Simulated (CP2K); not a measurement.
# 3-chloropyridine: bond lengths and angles

3-chloropyridine (C₅H₄ClN), its geometry optimised with PBE in CP2K. Hydrogen atoms carry no label.

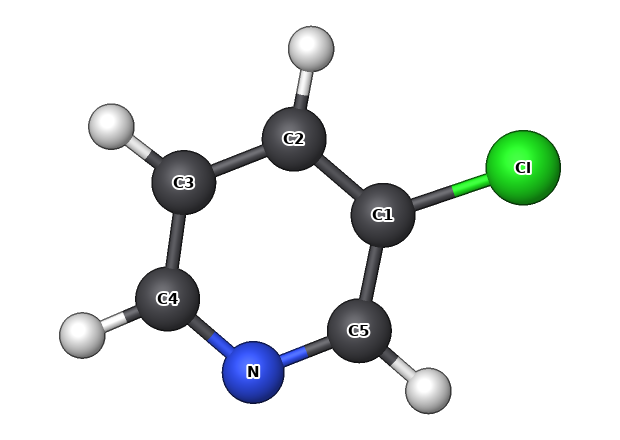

All atoms other than hydrogen lie in one plane, to within 0.01 Å. Among the bonds without hydrogen the shortest is an N–C bond with 1.342 Å, the longest a Cl–C bond with 1.742 Å.

| bond | length (Å) |
| --- | --- |
| Cl–C1 | 1.742 |
| C1–C2 | 1.395 |
| C1–C5 | 1.400 |
| C2–C3 | 1.395 |
| C3–C4 | 1.397 |
| C4–N | 1.345 |
| N–C5 | 1.342 |

| angle | degrees |
| --- | --- |
| Cl–C1–C2 | 120.5 |
| Cl–C1–C5 | 119.8 |
| C2–C1–C5 | 119.7 |
| C1–C2–C3 | 117.7 |
| C2–C3–C4 | 118.9 |
| C3–C4–N | 123.4 |
| C4–N–C5 | 117.7 |
| C1–C5–N | 122.6 |

The run (CP2K, relaxation, PBE, C5H4ClN, 11 atoms, basis TZV2P-MOLOPT) took 4.1 min on 2 threads of Arm Neoverse V1, shared host.
